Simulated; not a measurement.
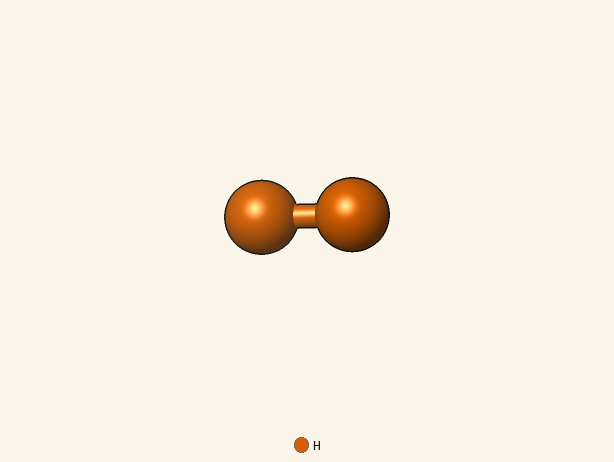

Source: calculation with the program.

Ball-and-stick drawing of a structure. Every bond is drawn as one stick, whatever its order.

Identify the structure.

The molecule is H₂. This geometry has D∞h symmetry.

Timing: the PBE0-D4/def2-TZVP relaxation behind this (2 atoms in its input) took 0.15 s of wall time on 4 threads of Arm Neoverse V2. The host was shared with other jobs. The program was a development build.
